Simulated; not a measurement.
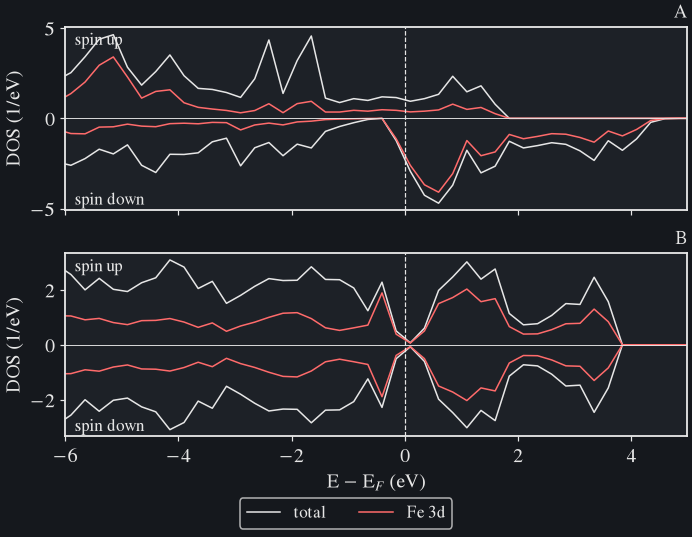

Spin-resolved densities of states of FeO$_{2}$, space group P4_2/mnm (No. 136), 6 atoms in the cell, in two magnetic states on the same cell (spin down negative; each from its own Fermi level). Method: DFT with r2SCAN, PAW plane waves, spin-polarised, 5×5×8 k mesh, 500 eV cutoff, Fermi-Dirac smearing of 0.032 eV.

Which panel is which state: antiferromagnetic and ferromagnetic?

Answer. A is ferromagnetic (net moment 7.1 μB, local moments 7.2 μB in all, metal); B is antiferromagnetic (net moment 0.0 μB, local moments 4.1 μB in all, gap 0.10 eV). Unequal spin channels mark a net moment; equal ones mean that moments cancel or are absent.

Which of these states is lowest in energy?

Answer. The antiferromagnetic one; the ferromagnetic state lies 41 meV an atom higher. Other orders weren't compared here.

The structure was built from a prototype or by substitution, so it need not be a known phase.

Two timed runs behind this (inputs of 6 atoms) took 93 s of wall time each, on one thread (processor not recorded). The program was a development build.
